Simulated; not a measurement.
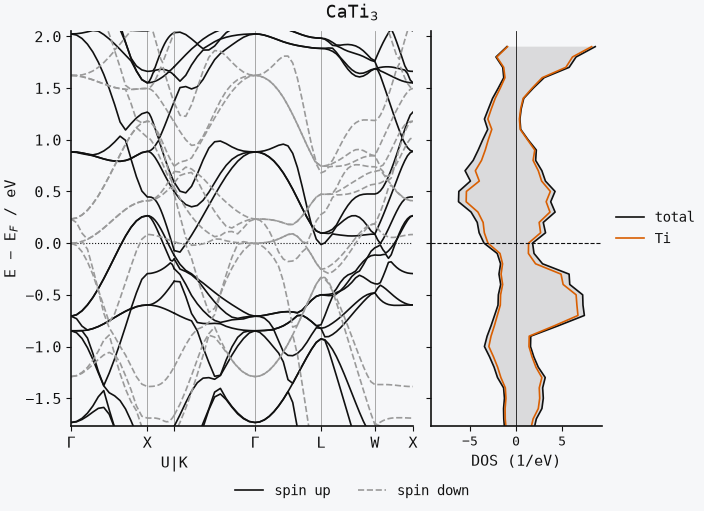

Band structure and density of states. Energies are counted from the Fermi level. The partial curves are projected on Löwdin-orthogonalised atomic shells. Spin-down states are drawn negative.

Calculation on CaTi₃, space group Fm-3m (No. 225), 4 atoms in the cell.

Computed with an electronic-structure code: DFT PBE, scalar-relativistic, plane waves, PAW, spin-polarised, 12×12×12 k mesh, 420 eV cutoff, Gaussian smearing of 0.1 eV.

Question: Does this material conduct, going by its bands?

Answer: A metal: bands cross the Fermi level along this path.

Question: What is the density of states at the Fermi level?

Answer: The density of states at the Fermi level isn't well fixed here: it changes fast, and within 0.3 eV it runs from 4 to 9.1 per eV and cell.

The structure is an invented one, so it need not be a known or stable phase. The starting guess was a poor one.

The run behind this (4 atoms in its input, 3 SCF iterations) took 71 s of wall time on one thread of Arm Neoverse V2, with a peak memory of 0.58 GiB. The host was shared, and the program was a development build.
